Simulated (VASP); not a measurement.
# Bands of PtS₂ along high-symmetry lines, by element

A single layer of PtS₂ with a hexagonal cell, 2.4 Å from its lowest to its highest nuclei, a = 3.621 Å in the plane. Calculated in VASP with the PBE functional (a plane-wave cutoff of 300 eV and 9 × 9 × 1 k-points). The size of the dots shows how much of each state lies on each element, as shares of the weight projected on atoms.

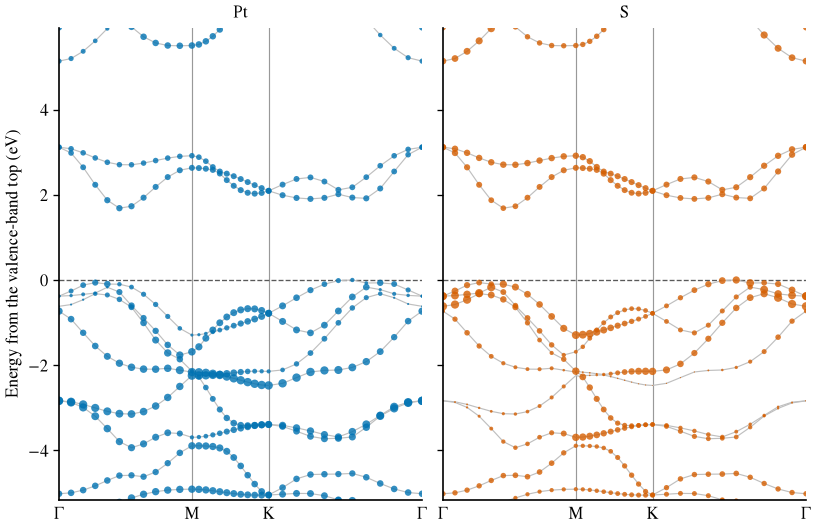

At the valence-band top, between Γ and K (about 45 % of the way from Γ), 74 % of the weight lies on S and 26 % on Pt. At the conduction-band bottom, between Γ and M (about 45 % of the way from Γ), 56 % of the weight lies on Pt and 44 % on S. On the lines shown, the highest filled state is between Γ and K (about 45 % of the way from Γ), the lowest empty one between Γ and M (about 45 % of the way from Γ). The gap between them is 1.69 eV and indirect; the smallest vertical gap is 1.78 eV, between Γ and M (about 45 % of the way from Γ). PBE as a rule gives too small a gap, so the measured one is probably larger. Spin–orbit coupling is left out.

Cost of the run (VASP, SCF and bands, PBE, PtS2, 3 atoms, k-mesh 9×9×1, cutoff 300 eV): 12 s of wall time on 8 MPI ranks of Intel Xeon 6975P-C (Granite Rapids), shared host.
